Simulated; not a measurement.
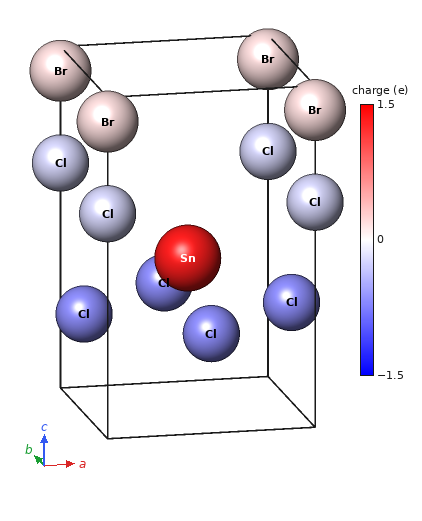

Shown here is a spheres-only view of the crystal, taken slightly off an axis. The box is the simulation cell; atoms on or close to its faces, edges and corners are drawn wherever they repeat. The atoms of this SnBrCl₃ cell are coloured by their Bader charge.

Electronic-structure method: DFT r2SCAN, scalar-relativistic, plane waves, PAW. Parameters: an energy cutoff of 500 eV, k-points on a 6×6×4 grid, Gaussian smearing of 0.02 eV, no spin polarisation.

Question: What charges do the elements carry?

Answer: Most positive: Sn; most negative: Cl. Charges: about Sn +1.3 e; Br +0.2 e; Cl -0.6 to -0.2 e.

The initial geometry was a structure type filled with these elements by a generator (whether the compound takes this form wasn't checked). Earlier steps of the study may have refined or changed the cell and positions. A calculation with the program used it as input.

Time and hardware: the r2SCAN single point behind this (5 atoms in its input) needed 2 min of wall time on one thread of Intel Xeon Platinum 8488C (Sapphire Rapids), with a peak memory of 1.1 GiB. The host was shared, so the time is rough. The program was a development build.
